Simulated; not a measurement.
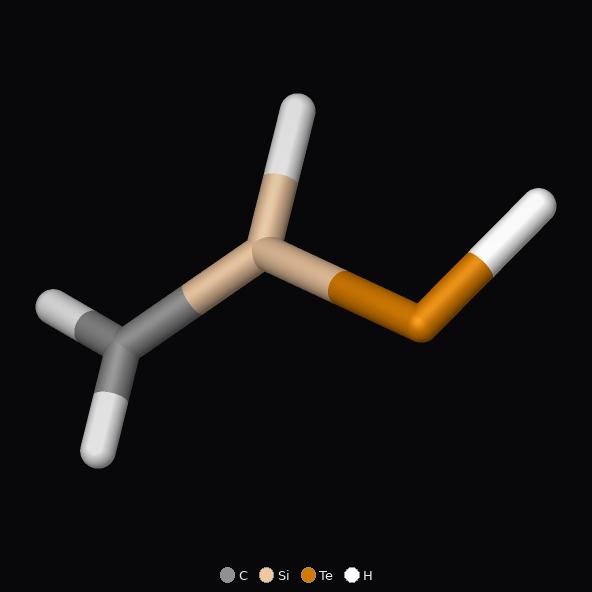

Computed geometry: PBE0-D4/def2-TZVP optimisation. No frequency run is at hand to confirm it as a minimum. Properties computed with RKS B3LYP-D4/def2-TZVPP, core potentials on Te.

### Estimate the dispersion correction.

−27.5 kJ/mol.

Run time: the B3LYP-D4/def2-TZVPP run behind this (7 atoms in its input) took 1.4 s of wall time on 2 threads of Intel Xeon Platinum 8581C. The host was shared, so the time is rough. The program was a development build.
